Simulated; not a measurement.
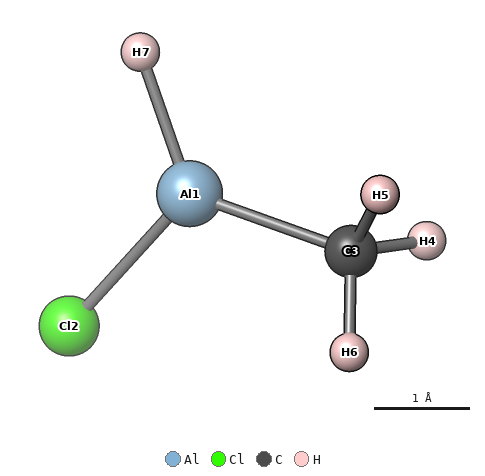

*The starting structure (ball-and-stick view, seen at a tilt; atoms are numbered from 1 in the order of the input). Sticks mark near contacts.*

**Run report: CH₄AlCl, molecular dynamics (part 1 of 3)**

System: CH₄AlCl.
Method: RKS B3LYP/def2-SVP.

It belongs to a series of runs on one base structure; here: dynamics from the start. Figures and captions count atoms from 1; the log counts them from 0 in places.

Input:
```yaml
crystal:
  periodic: [false, false, false]
  atoms:
    - { symbol: Al, position_ang: [0.001926, 0.006158, -0.007908] }
    - { symbol: Cl, position_ang: [0.000597, 0.015961, 2.11362] }
    - { symbol: C, position_ang: [1.700871, 0.017451, -0.962397] }
    - { symbol: H, position_ang: [2.024137, -1.021974, -1.157837] }
    - { symbol: H, position_ang: [1.617856, 0.515095, -1.943187] }
    - { symbol: H, position_ang: [2.507446, 0.502445, -0.3894] }
    - { symbol: H, position_ang: [-1.417134, -0.035235, -0.698691] }
basis:
  gaussian: { orbitals: def2-SVP }
hamiltonian:
  xc: b3lyp
md:
  timestep: 1.0
  n_steps: 300
  ensemble: nve
  temperature: 300.0
  initial_velocities: maxwell_boltzmann
  seed: 596085
```

Command:
```bash
dft run input.yaml --threads 1 --pin off --max-ram 2048MiB --backend cpu --events-out ev --progress --plain --runs-dir out
```

Log:
```
Engine: dft, aarch64-unknown-linux-gnu
Functional definition: B3LYP
  parameter a0 = 0.2
  parameter ax = 0.72
  parameter ac = 0.81
  exchange = (1 - a0 - ax)*slater_x + ax*b88_x + a0*exact_x
  correlation = (1 - ac)*vwn_rpa_c + ac*lyp_c
723 factors; integrals over basis functions are off by at most 4.0e-4 eV
mean field evaluation 1: about -20212.1588 eV, gradient 4.8e1 eV
mean field evaluation 2: about -20208.2327 eV, gradient 5.7e1 eV
mean field evaluation 4: about -20217.9955 eV, gradient 1.8e0 eV
mean field evaluation 8: about -20218.0096 eV, gradient 6.1e-2 eV
mean field -20218.00961551 eV, -742.9981491107 hartree, gradient 6.3e-5 eV, S^2 0.000000; 0 other end points of the search recorded, 0 dependent functions left out
the calculation of the forces begins
reference -20218.00984484 eV, -742.9981575384 hartree; 20, 20 occupied and 50, 50 virtual orbitals, 723 factors
md step     0: t =     0.00 fs  T =   300.0 K  F+E_penalty+E_count = -20218.00961551 eV  E_kin = 0.193890 eV  conserved = -20217.81572551 eV  (24 SCF iters)
these checks for a lower state are left out or cut short: starts, cluster_reference, orbital_swaps, neighbouring_geometries, increment
723 factors; integrals over basis functions are off by at most 4.0e-4 eV
mean field evaluation 16: about -20217.9697 eV, gradient 1.5e0 eV
mean field -20217.98174030 eV, -742.9971247158 hartree, gradient 8.2e-5 eV, S^2 0.000000; 0 other end points of the search recorded, 0 dependent functions left out
the calculation of the forces begins
reference -20217.98196918 eV, -742.9971331269 hartree; 20, 20 occupied and 50, 50 virtual orbitals, 723 factors
md step     1: t =     1.00 fs  T =   259.0 K  F+E_penalty+E_count = -20217.98174030 eV  E_kin = 0.167414 eV  conserved = -20217.81432592 eV  (25 SCF iters)
[... from here on the SCF iterations and repeated set-up lines of each step are left out, up to the last step ...]
md step     2: t =     2.00 fs  T =   178.4 K  F+E_penalty+E_count = -20217.92541993 eV  E_kin = 0.115321 eV  conserved = -20217.81009881 eV  (25 SCF iters)
md step     3: t =     3.00 fs  T =   142.7 K  F+E_penalty+E_count = -20217.90157864 eV  E_kin = 0.092235 eV  conserved = -20217.80934385 eV  (25 SCF iters)
md step     4: t =     4.00 fs  T =   168.9 K  F+E_penalty+E_count = -20217.92175578 eV  E_kin = 0.109169 eV  conserved = -20217.81258706 eV  (27 SCF iters)
md step     5: t =     5.00 fs  T =   195.1 K  F+E_penalty+E_count = -20217.94024335 eV  E_kin = 0.126104 eV  conserved = -20217.81413965 eV  (27 SCF iters)
md step     6: t =     6.00 fs  T =   181.9 K  F+E_penalty+E_count = -20217.93054325 eV  E_kin = 0.117575 eV  conserved = -20217.81296827 eV  (27 SCF iters)
md step     7: t =     7.00 fs  T =   147.8 K  F+E_penalty+E_count = -20217.90679757 eV  E_kin = 0.095514 eV  conserved = -20217.81128370 eV  (27 SCF iters)
md step     8: t =     8.00 fs  T =   128.6 K  F+E_penalty+E_count = -20217.89369018 eV  E_kin = 0.083089 eV  conserved = -20217.81060146 eV  (27 SCF iters)
md step     9: t =     9.00 fs  T =   139.2 K  F+E_penalty+E_count = -20217.90135424 eV  E_kin = 0.089983 eV  conserved = -20217.81137171 eV  (27 SCF iters)
md step    10: t =    10.00 fs  T =   161.3 K  F+E_penalty+E_count = -20217.91744490 eV  E_kin = 0.104264 eV  conserved = -20217.81318044 eV  (27 SCF iters)
md step    11: t =    11.00 fs  T =   156.0 K  F+E_penalty+E_count = -20217.91512791 eV  E_kin = 0.100799 eV  conserved = -20217.81432901 eV  (28 SCF iters)
md step    12: t =    12.00 fs  T =   105.8 K  F+E_penalty+E_count = -20217.88080183 eV  E_kin = 0.068348 eV  conserved = -20217.81245377 eV  (28 SCF iters)
md step    13: t =    13.00 fs  T =    56.1 K  F+E_penalty+E_count = -20217.84530920 eV  E_kin = 0.036233 eV  conserved = -20217.80907661 eV  (28 SCF iters)
md step    14: t =    14.00 fs  T =    71.5 K  F+E_penalty+E_count = -20217.85612949 eV  E_kin = 0.046204 eV  conserved = -20217.80992518 eV  (23 SCF iters)
md step    15: t =    15.00 fs  T =   135.4 K  F+E_penalty+E_count = -20217.90124635 eV  E_kin = 0.087487 eV  conserved = -20217.81375942 eV  (28 SCF iters)
md step    16: t =    16.00 fs  T =   170.9 K  F+E_penalty+E_count = -20217.92534105 eV  E_kin = 0.110471 eV  conserved = -20217.81486978 eV  (28 SCF iters)
md step    17: t =    17.00 fs  T =   147.2 K  F+E_penalty+E_count = -20217.90826251 eV  E_kin = 0.095161 eV  conserved = -20217.81310115 eV  (28 SCF iters)
md step    18: t =    18.00 fs  T =    97.7 K  F+E_penalty+E_count = -20217.87413066 eV  E_kin = 0.063129 eV  conserved = -20217.81100155 eV  (25 SCF iters)
md step    19: t =    19.00 fs  T =    69.9 K  F+E_penalty+E_count = -20217.85519085 eV  E_kin = 0.045145 eV  conserved = -20217.81004564 eV  (28 SCF iters)
md step    20: t =    20.00 fs  T =    86.5 K  F+E_penalty+E_count = -20217.86658036 eV  E_kin = 0.055879 eV  conserved = -20217.81070170 eV  (26 SCF iters)
md step    21: t =    21.00 fs  T =   132.0 K  F+E_penalty+E_count = -20217.89799356 eV  E_kin = 0.085299 eV  conserved = -20217.81269413 eV  (27 SCF iters)
md step    22: t =    22.00 fs  T =   163.9 K  F+E_penalty+E_count = -20217.92013104 eV  E_kin = 0.105945 eV  conserved = -20217.81418636 eV  (27 SCF iters)
md step    23: t =    23.00 fs  T =   157.0 K  F+E_penalty+E_count = -20217.91416539 eV  E_kin = 0.101479 eV  conserved = -20217.81268622 eV  (27 SCF iters)
md step    24: t =    24.00 fs  T =   144.4 K  F+E_penalty+E_count = -20217.90356037 eV  E_kin = 0.093326 eV  conserved = -20217.81023476 eV  (27 SCF iters)
md step    25: t =    25.00 fs  T =   169.1 K  F+E_penalty+E_count = -20217.92106312 eV  E_kin = 0.109286 eV  conserved = -20217.81177677 eV  (27 SCF iters)
md step    26: t =    26.00 fs  T =   202.1 K  F+E_penalty+E_count = -20217.94516308 eV  E_kin = 0.130591 eV  conserved = -20217.81457241 eV  (27 SCF iters)
md step    27: t =    27.00 fs  T =   187.6 K  F+E_penalty+E_count = -20217.93530034 eV  E_kin = 0.121255 eV  conserved = -20217.81404506 eV  (27 SCF iters)
md step    28: t =    28.00 fs  T =   130.4 K  F+E_penalty+E_count = -20217.89581047 eV  E_kin = 0.084308 eV  conserved = -20217.81150289 eV  (27 SCF iters)
md step    29: t =    29.00 fs  T =    82.5 K  F+E_penalty+E_count = -20217.86305684 eV  E_kin = 0.053338 eV  conserved = -20217.80971844 eV  (25 SCF iters)
md step    30: t =    30.00 fs  T =    84.7 K  F+E_penalty+E_count = -20217.86447858 eV  E_kin = 0.054719 eV  conserved = -20217.80975924 eV  (22 SCF iters)
md step    31: t =    31.00 fs  T =   136.4 K  F+E_penalty+E_count = -20217.89960280 eV  E_kin = 0.088130 eV  conserved = -20217.81147250 eV  (25 SCF iters)
md step    32: t =    32.00 fs  T =   198.2 K  F+E_penalty+E_count = -20217.94194872 eV  E_kin = 0.128076 eV  conserved = -20217.81387267 eV  (25 SCF iters)
md step    33: t =    33.00 fs  T =   219.6 K  F+E_penalty+E_count = -20217.95664255 eV  E_kin = 0.141959 eV  conserved = -20217.81468386 eV  (25 SCF iters)
md step    34: t =    34.00 fs  T =   190.3 K  F+E_penalty+E_count = -20217.93529197 eV  E_kin = 0.123019 eV  conserved = -20217.81227278 eV  (25 SCF iters)
md step    35: t =    35.00 fs  T =   160.8 K  F+E_penalty+E_count = -20217.91415473 eV  E_kin = 0.103933 eV  conserved = -20217.81022204 eV  (25 SCF iters)
md step    36: t =    36.00 fs  T =   169.9 K  F+E_penalty+E_count = -20217.92192631 eV  E_kin = 0.109810 eV  conserved = -20217.81211583 eV  (25 SCF iters)
md step    37: t =    37.00 fs  T =   185.5 K  F+E_penalty+E_count = -20217.93375711 eV  E_kin = 0.119903 eV  conserved = -20217.81385456 eV  (25 SCF iters)
md step    38: t =    38.00 fs  T =   171.3 K  F+E_penalty+E_count = -20217.92344849 eV  E_kin = 0.110698 eV  conserved = -20217.81275003 eV  (26 SCF iters)
md step    39: t =    39.00 fs  T =   143.4 K  F+E_penalty+E_count = -20217.90374686 eV  E_kin = 0.092677 eV  conserved = -20217.81106976 eV  (25 SCF iters)
md step    40: t =    40.00 fs  T =   136.4 K  F+E_penalty+E_count = -20217.89879058 eV  E_kin = 0.088176 eV  conserved = -20217.81061424 eV  (25 SCF iters)
md step    41: t =    41.00 fs  T =   161.8 K  F+E_penalty+E_count = -20217.91593682 eV  E_kin = 0.104551 eV  conserved = -20217.81138597 eV  (25 SCF iters)
md step    42: t =    42.00 fs  T =   201.1 K  F+E_penalty+E_count = -20217.94293908 eV  E_kin = 0.129996 eV  conserved = -20217.81294343 eV  (25 SCF iters)
md step    43: t =    43.00 fs  T =   218.2 K  F+E_penalty+E_count = -20217.95542820 eV  E_kin = 0.141044 eV  conserved = -20217.81438434 eV  (25 SCF iters)
md step    44: t =    44.00 fs  T =   185.4 K  F+E_penalty+E_count = -20217.93352173 eV  E_kin = 0.119810 eV  conserved = -20217.81371197 eV  (25 SCF iters)
md step    45: t =    45.00 fs  T =   123.9 K  F+E_penalty+E_count = -20217.89061715 eV  E_kin = 0.080068 eV  conserved = -20217.81054946 eV  (25 SCF iters)
md step    46: t =    46.00 fs  T =    97.7 K  F+E_penalty+E_count = -20217.87260788 eV  E_kin = 0.063123 eV  conserved = -20217.80948501 eV  (25 SCF iters)
md step    47: t =    47.00 fs  T =   126.8 K  F+E_penalty+E_count = -20217.89421339 eV  E_kin = 0.081943 eV  conserved = -20217.81227056 eV  (25 SCF iters)
md step    48: t =    48.00 fs  T =   159.3 K  F+E_penalty+E_count = -20217.91689037 eV  E_kin = 0.102946 eV  conserved = -20217.81394446 eV  (25 SCF iters)
md step    49: t =    49.00 fs  T =   156.0 K  F+E_penalty+E_count = -20217.91375124 eV  E_kin = 0.100796 eV  conserved = -20217.81295516 eV  (25 SCF iters)
md step    50: t =    50.00 fs  T =   130.6 K  F+E_penalty+E_count = -20217.89605583 eV  E_kin = 0.084400 eV  conserved = -20217.81165566 eV  (25 SCF iters)
md step    51: t =    51.00 fs  T =   111.1 K  F+E_penalty+E_count = -20217.88304881 eV  E_kin = 0.071773 eV  conserved = -20217.81127575 eV  (25 SCF iters)
md step    52: t =    52.00 fs  T =   108.1 K  F+E_penalty+E_count = -20217.88150755 eV  E_kin = 0.069869 eV  conserved = -20217.81163833 eV  (24 SCF iters)
md step    53: t =    53.00 fs  T =   114.0 K  F+E_penalty+E_count = -20217.88615737 eV  E_kin = 0.073699 eV  conserved = -20217.81245875 eV  (25 SCF iters)
md step    54: t =    54.00 fs  T =   111.2 K  F+E_penalty+E_count = -20217.88493203 eV  E_kin = 0.071837 eV  conserved = -20217.81309478 eV  (25 SCF iters)
md step    55: t =    55.00 fs  T =    90.4 K  F+E_penalty+E_count = -20217.87063547 eV  E_kin = 0.058444 eV  conserved = -20217.81219106 eV  (25 SCF iters)
md step    56: t =    56.00 fs  T =    75.8 K  F+E_penalty+E_count = -20217.85918070 eV  E_kin = 0.048965 eV  conserved = -20217.81021618 eV  (25 SCF iters)
md step    57: t =    57.00 fs  T =   104.5 K  F+E_penalty+E_count = -20217.87830591 eV  E_kin = 0.067512 eV  conserved = -20217.81079347 eV  (25 SCF iters)
md step    58: t =    58.00 fs  T =   163.0 K  F+E_penalty+E_count = -20217.91899025 eV  E_kin = 0.105341 eV  conserved = -20217.81364959 eV  (25 SCF iters)
md step    59: t =    59.00 fs  T =   194.5 K  F+E_penalty+E_count = -20217.94016376 eV  E_kin = 0.125690 eV  conserved = -20217.81447353 eV  (26 SCF iters)
md step    60: t =    60.00 fs  T =   175.7 K  F+E_penalty+E_count = -20217.92655773 eV  E_kin = 0.113565 eV  conserved = -20217.81299258 eV  (25 SCF iters)
md step    61: t =    61.00 fs  T =   133.0 K  F+E_penalty+E_count = -20217.89736916 eV  E_kin = 0.085977 eV  conserved = -20217.81139211 eV  (25 SCF iters)
md step    62: t =    62.00 fs  T =   102.5 K  F+E_penalty+E_count = -20217.87677154 eV  E_kin = 0.066239 eV  conserved = -20217.81053249 eV  (25 SCF iters)
md step    63: t =    63.00 fs  T =   104.8 K  F+E_penalty+E_count = -20217.87827781 eV  E_kin = 0.067705 eV  conserved = -20217.81057296 eV  (25 SCF iters)
md step    64: t =    64.00 fs  T =   137.9 K  F+E_penalty+E_count = -20217.90080806 eV  E_kin = 0.089131 eV  conserved = -20217.81167739 eV  (24 SCF iters)
md step    65: t =    65.00 fs  T =   177.2 K  F+E_penalty+E_count = -20217.92764208 eV  E_kin = 0.114518 eV  conserved = -20217.81312430 eV  (25 SCF iters)
md step    66: t =    66.00 fs  T =   194.8 K  F+E_penalty+E_count = -20217.93900015 eV  E_kin = 0.125902 eV  conserved = -20217.81309854 eV  (25 SCF iters)
md step    67: t =    67.00 fs  T =   194.3 K  F+E_penalty+E_count = -20217.93715804 eV  E_kin = 0.125602 eV  conserved = -20217.81155572 eV  (25 SCF iters)
md step    68: t =    68.00 fs  T =   204.1 K  F+E_penalty+E_count = -20217.94356870 eV  E_kin = 0.131884 eV  conserved = -20217.81168440 eV  (25 SCF iters)
md step    69: t =    69.00 fs  T =   221.4 K  F+E_penalty+E_count = -20217.95662225 eV  E_kin = 0.143115 eV  conserved = -20217.81350733 eV  (25 SCF iters)
md step    70: t =    70.00 fs  T =   213.7 K  F+E_penalty+E_count = -20217.95173273 eV  E_kin = 0.138117 eV  conserved = -20217.81361584 eV  (25 SCF iters)
md step    71: t =    71.00 fs  T =   175.9 K  F+E_penalty+E_count = -20217.92583301 eV  E_kin = 0.113709 eV  conserved = -20217.81212373 eV  (25 SCF iters)
md step    72: t =    72.00 fs  T =   136.9 K  F+E_penalty+E_count = -20217.89944045 eV  E_kin = 0.088487 eV  conserved = -20217.81095297 eV  (25 SCF iters)
md step    73: t =    73.00 fs  T =   123.4 K  F+E_penalty+E_count = -20217.89042867 eV  E_kin = 0.079748 eV  conserved = -20217.81068059 eV  (25 SCF iters)
md step    74: t =    74.00 fs  T =   141.9 K  F+E_penalty+E_count = -20217.90299572 eV  E_kin = 0.091682 eV  conserved = -20217.81131387 eV  (25 SCF iters)
md step    75: t =    75.00 fs  T =   176.4 K  F+E_penalty+E_count = -20217.92673444 eV  E_kin = 0.113997 eV  conserved = -20217.81273780 eV  (25 SCF iters)
md step    76: t =    76.00 fs  T =   194.8 K  F+E_penalty+E_count = -20217.93986305 eV  E_kin = 0.125905 eV  conserved = -20217.81395828 eV  (27 SCF iters)
md step    77: t =    77.00 fs  T =   174.0 K  F+E_penalty+E_count = -20217.92569907 eV  E_kin = 0.112440 eV  conserved = -20217.81325956 eV  (27 SCF iters)
md step    78: t =    78.00 fs  T =   131.5 K  F+E_penalty+E_count = -20217.89608812 eV  E_kin = 0.084956 eV  conserved = -20217.81113167 eV  (27 SCF iters)
md step    79: t =    79.00 fs  T =   109.1 K  F+E_penalty+E_count = -20217.88135655 eV  E_kin = 0.070520 eV  conserved = -20217.81083653 eV  (27 SCF iters)
md step    80: t =    80.00 fs  T =   115.7 K  F+E_penalty+E_count = -20217.88690926 eV  E_kin = 0.074776 eV  conserved = -20217.81213355 eV  (25 SCF iters)
md step    81: t =    81.00 fs  T =   127.8 K  F+E_penalty+E_count = -20217.89508067 eV  E_kin = 0.082604 eV  conserved = -20217.81247662 eV  (26 SCF iters)
md step    82: t =    82.00 fs  T =   133.4 K  F+E_penalty+E_count = -20217.89847080 eV  E_kin = 0.086238 eV  conserved = -20217.81223321 eV  (26 SCF iters)
md step    83: t =    83.00 fs  T =   135.1 K  F+E_penalty+E_count = -20217.89932242 eV  E_kin = 0.087304 eV  conserved = -20217.81201802 eV  (27 SCF iters)
md step    84: t =    84.00 fs  T =   137.9 K  F+E_penalty+E_count = -20217.90089850 eV  E_kin = 0.089145 eV  conserved = -20217.81175359 eV  (27 SCF iters)
md step    85: t =    85.00 fs  T =   146.5 K  F+E_penalty+E_count = -20217.90662384 eV  E_kin = 0.094707 eV  conserved = -20217.81191659 eV  (27 SCF iters)
md step    86: t =    86.00 fs  T =   155.9 K  F+E_penalty+E_count = -20217.91355622 eV  E_kin = 0.100782 eV  conserved = -20217.81277444 eV  (27 SCF iters)
md step    87: t =    87.00 fs  T =   149.3 K  F+E_penalty+E_count = -20217.90979397 eV  E_kin = 0.096490 eV  conserved = -20217.81330388 eV  (27 SCF iters)
md step    88: t =    88.00 fs  T =   120.5 K  F+E_penalty+E_count = -20217.89000541 eV  E_kin = 0.077901 eV  conserved = -20217.81210408 eV  (27 SCF iters)
md step    89: t =    89.00 fs  T =    97.1 K  F+E_penalty+E_count = -20217.87322217 eV  E_kin = 0.062774 eV  conserved = -20217.81044825 eV  (26 SCF iters)
md step    90: t =    90.00 fs  T =   111.1 K  F+E_penalty+E_count = -20217.88291927 eV  E_kin = 0.071808 eV  conserved = -20217.81111101 eV  (27 SCF iters)
md step    91: t =    91.00 fs  T =   151.3 K  F+E_penalty+E_count = -20217.91057761 eV  E_kin = 0.097785 eV  conserved = -20217.81279225 eV  (27 SCF iters)
md step    92: t =    92.00 fs  T =   182.5 K  F+E_penalty+E_count = -20217.93132297 eV  E_kin = 0.117982 eV  conserved = -20217.81334133 eV  (27 SCF iters)
md step    93: t =    93.00 fs  T =   187.0 K  F+E_penalty+E_count = -20217.93404186 eV  E_kin = 0.120861 eV  conserved = -20217.81318076 eV  (27 SCF iters)
md step    94: t =    94.00 fs  T =   166.3 K  F+E_penalty+E_count = -20217.91999469 eV  E_kin = 0.107505 eV  conserved = -20217.81248963 eV  (27 SCF iters)
md step    95: t =    95.00 fs  T =   136.1 K  F+E_penalty+E_count = -20217.89941217 eV  E_kin = 0.087974 eV  conserved = -20217.81143795 eV  (27 SCF iters)
md step    96: t =    96.00 fs  T =   118.2 K  F+E_penalty+E_count = -20217.88742489 eV  E_kin = 0.076423 eV  conserved = -20217.81100188 eV  (27 SCF iters)
md step    97: t =    97.00 fs  T =   121.7 K  F+E_penalty+E_count = -20217.89028525 eV  E_kin = 0.078647 eV  conserved = -20217.81163816 eV  (27 SCF iters)
md step    98: t =    98.00 fs  T =   134.9 K  F+E_penalty+E_count = -20217.89950253 eV  E_kin = 0.087178 eV  conserved = -20217.81232435 eV  (27 SCF iters)
md step    99: t =    99.00 fs  T =   146.4 K  F+E_penalty+E_count = -20217.90655423 eV  E_kin = 0.094621 eV  conserved = -20217.81193307 eV  (25 SCF iters)
md step   100: t =   100.00 fs  T =   163.0 K  F+E_penalty+E_count = -20217.91703683 eV  E_kin = 0.105378 eV  conserved = -20217.81165932 eV  (25 SCF iters)
md step   101: t =   101.00 fs  T =   188.6 K  F+E_penalty+E_count = -20217.93448987 eV  E_kin = 0.121892 eV  conserved = -20217.81259770 eV  (25 SCF iters)
md step   102: t =   102.00 fs  T =   207.3 K  F+E_penalty+E_count = -20217.94701145 eV  E_kin = 0.133982 eV  conserved = -20217.81302974 eV  (25 SCF iters)
md step   103: t =   103.00 fs  T =   208.8 K  F+E_penalty+E_count = -20217.94769949 eV  E_kin = 0.134928 eV  conserved = -20217.81277144 eV  (25 SCF iters)
md step   104: t =   104.00 fs  T =   195.4 K  F+E_penalty+E_count = -20217.93892321 eV  E_kin = 0.126284 eV  conserved = -20217.81263885 eV  (25 SCF iters)
md step   105: t =   105.00 fs  T =   172.3 K  F+E_penalty+E_count = -20217.92333814 eV  E_kin = 0.111365 eV  conserved = -20217.81197279 eV  (25 SCF iters)
md step   106: t =   106.00 fs  T =   154.2 K  F+E_penalty+E_count = -20217.91069896 eV  E_kin = 0.099661 eV  conserved = -20217.81103788 eV  (25 SCF iters)
md step   107: t =   107.00 fs  T =   159.0 K  F+E_penalty+E_count = -20217.91386312 eV  E_kin = 0.102768 eV  conserved = -20217.81109515 eV  (25 SCF iters)
md step   108: t =   108.00 fs  T =   184.8 K  F+E_penalty+E_count = -20217.93169101 eV  E_kin = 0.119412 eV  conserved = -20217.81227880 eV  (25 SCF iters)
md step   109: t =   109.00 fs  T =   207.4 K  F+E_penalty+E_count = -20217.94730578 eV  E_kin = 0.134061 eV  conserved = -20217.81324432 eV  (25 SCF iters)
md step   110: t =   110.00 fs  T =   207.1 K  F+E_penalty+E_count = -20217.94694551 eV  E_kin = 0.133861 eV  conserved = -20217.81308413 eV  (25 SCF iters)
md step   111: t =   111.00 fs  T =   185.1 K  F+E_penalty+E_count = -20217.93233433 eV  E_kin = 0.119660 eV  conserved = -20217.81267392 eV  (25 SCF iters)
md step   112: t =   112.00 fs  T =   151.6 K  F+E_penalty+E_count = -20217.91022331 eV  E_kin = 0.097958 eV  conserved = -20217.81226536 eV  (25 SCF iters)
```

Run time: the B3LYP/def2-SVP dynamics run behind this (7 atoms in its input) needed 11 min on one thread of Arm Neoverse V1, with a peak memory of 0.12 GiB. The host was shared, so the time is rough. The program was a development build.
